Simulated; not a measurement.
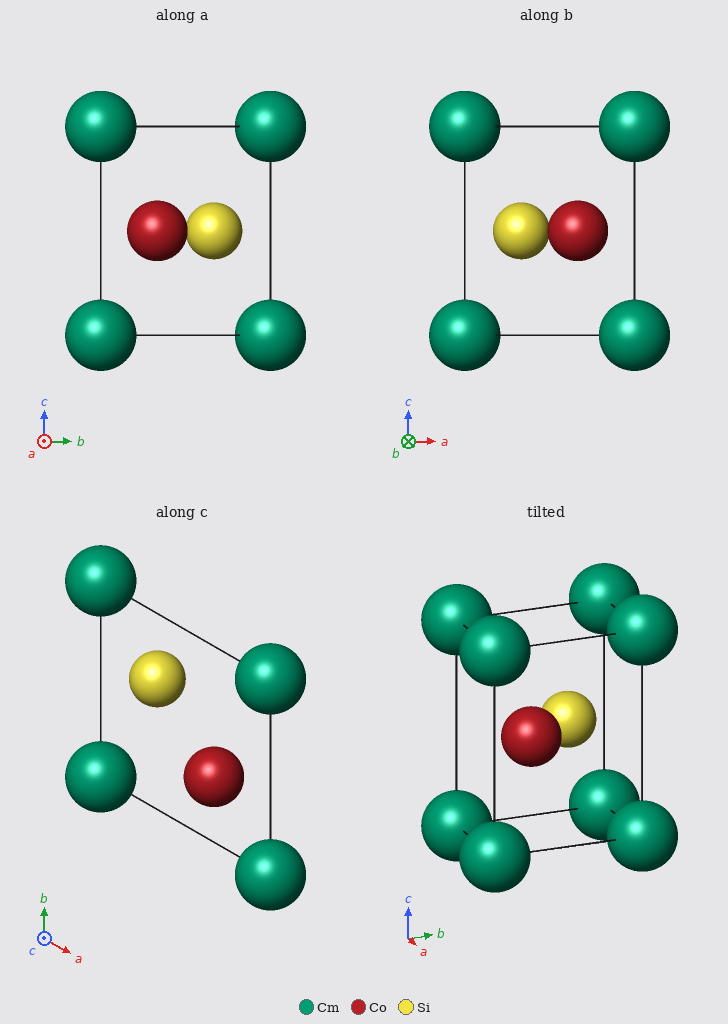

Structure drawing (spheres-only), viewed along the a axis, along the b axis, along the c axis and slightly off an axis. The edges of the conventional unit cell are marked.

Lattice parameters: a = 4.0021 Å, b = 4.0021 Å, c = 4.2645 Å, α = 90.000°, β = 90.000°, γ = 120.000°.

> Write down what is shown as a CIF with its space group and independent sites.

```cif
data_structure
_symmetry_space_group_name_H-M 'P -6 m 2'
_symmetry_Int_Tables_number 187
_cell_length_a 4.0021
_cell_length_b 4.0021
_cell_length_c 4.2645
_cell_angle_alpha 90.000
_cell_angle_beta 90.000
_cell_angle_gamma 120.000
_cell_volume 59.15
loop_
_atom_site_label
_atom_site_type_symbol
_atom_site_symmetry_multiplicity
_atom_site_Wyckoff_symbol
_atom_site_fract_x
_atom_site_fract_y
_atom_site_fract_z
_atom_site_occupancy
Cm1 Cm 1 a 0.0000 0.0000 0.0000 1
Co1 Co 1 f 0.6667 0.3333 0.5000 1
Si1 Si 1 d 0.3333 0.6667 0.5000 1
```

The cell started as a structure type filled with these elements by a generator (whether the compound takes this form wasn't checked). It was relaxed with DFT PBEsol, scalar-relativistic, plane waves, PAW under a constraint or pressure on the cell, so some stress remains.

At this level of theory the cell isn't at rest (stretched, at -9 GPa), so its distances can differ from those at equilibrium, the more so the softer the solid.

Run time: a run of the PBEsol fixed-volume relaxation behind this (3 atoms in its input) took 24 s (wall time) on 4 threads (processor not recorded). The command was `dft run input.yaml --threads 4 --pin off --max-ram 4096MiB --backend cpu --events-out ev --progress --plain --runs-dir out`. The program was a development build.
